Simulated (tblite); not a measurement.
# Nudged elastic band, with input and output: CH₃BClFO

CH₃BClFO, SMILES COB(F)Cl, computed with GFN2-xTB climbing-image nudged elastic band, gas phase (tblite 0.8.0).

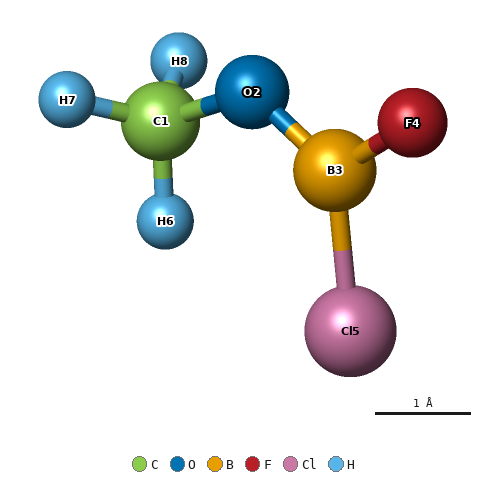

Figure 1. The input geometry (ball-and-stick view, seen at a tilt; atoms are numbered from 1 in the order of the input). Bond lengths as drawn: B–Cl 1.74 Å, B–F 1.33 Å, B–O 1.32 Å, C–H 1.09 Å and C–O 1.42 Å.

Input:
```
{"job": {"xc": "GFN2-xTB", "basis": "xTB", "kind": "neb"}, "charge": 0, "multiplicity": 1}
C     -1.092522    -0.181794     0.023823
O     -0.043626     0.698552    -0.332820
B      1.239323     0.414270    -0.414307
F      2.055854     1.397331    -0.769551
Cl     1.951167    -1.143633    -0.094720
H     -0.715204    -1.183666     0.236482
H     -1.587669     0.225571     0.905925
H     -1.798265    -0.217218    -0.806809
```

The first line tells a small driver script what to run in tblite; the rest is the geometry in Å.

Machine: 1 CPU thread, shared host.

Run as:
```bash
OMP_NUM_THREADS=1 python <driver script> task.json out
```

The program's output:
```
image   E - E0 / eV
  0       0.0000
  1       0.0668
  2       0.2356
  3       0.4349
  4       0.2088
  5       0.0599
  6       0.0122
```

Summary:

```tsv
quantity	value
outcome	converged
forward barrier	0.435 eV
wall time	1.2 s
peak memory	0.19 GiB
```

Hardware: one thread of Arm Neoverse V1. The machine was shared with other jobs.
